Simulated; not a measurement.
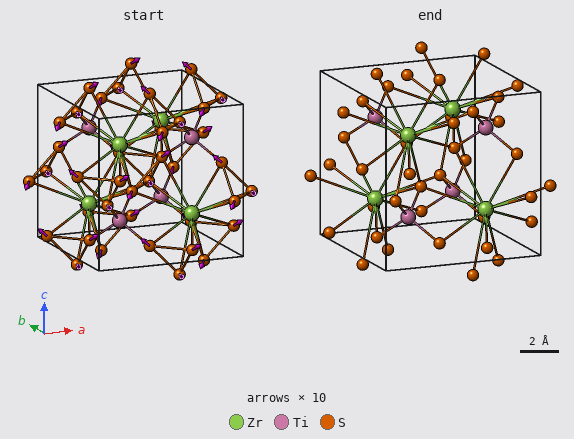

The structure of crystalline ZrTiS4 (a generated structure, set up in F-43m) (coarse preliminary run) before (left) and after (right) a relaxation, at one scale. The purple arrows give the displacements (the part carried along by the change of the cell is left out), 10 times their true length.

A ball-and-stick model of the conventional cell (4 times the calculation's cell), seen slightly off an axis. Lengths and directions refer to the drawn axes.

Theory: DFT PBE, scalar-relativistic, plane waves, PAW. Settings: plane-wave cutoff 420 eV; k-point mesh 4 × 4 × 4; occupations gaussian; smearing width 0.1 eV; collinear spin; cell and atoms relaxed; force threshold 0.04 eV/Å; at most 70 steps.

Q: Summarise the run.

A: After 3 accepted moves (4 points after the start) the energy has fallen by 1.070 eV per cell of the calculation. Largest force component: 0.12 eV/Å at the start, 0.01 eV/Å at the end. The pressure goes from 11.51 to 0.19 GPa. The SCF was repeated once at an unchanged geometry on a basis and grid sized afresh for the cell, which shifted the energy by 5.9 meV per cell of the calculation at most. The largest moves relative to the cell, 0.067 Å, are those of S atoms. Zr and Ti stay in place. The drawn cell changes as follows: a = b = c 8.300 → 8.909 Å (+7.3 %); the volume changes by +23.7 %. Among the contacts that change: S–S 2.429 → 2.716 Å, S–Zr 3.401 → 3.657 Å, S–Ti 2.106 → 2.194 Å. The space group stays F-43m (No. 216). The program noted that the starting moments weren't kept. The run may lie on a higher electronic state than the lowest, so the end point isn't shown to be the ground-state structure.

Time and hardware: the PBE cell relaxation behind this (6 atoms in its input) took 2 min (wall time) on one thread of Intel Xeon at 2.5 GHz (Skylake/Cascade Lake), with a peak memory of 0.49 GiB. Launch command: `dft run input.yaml --threads 1 --pin off --max-ram 2560MiB --backend cpu --events-out ev --progress --plain --runs-dir out`. The host was shared, so the time is rough. The program was a development build.
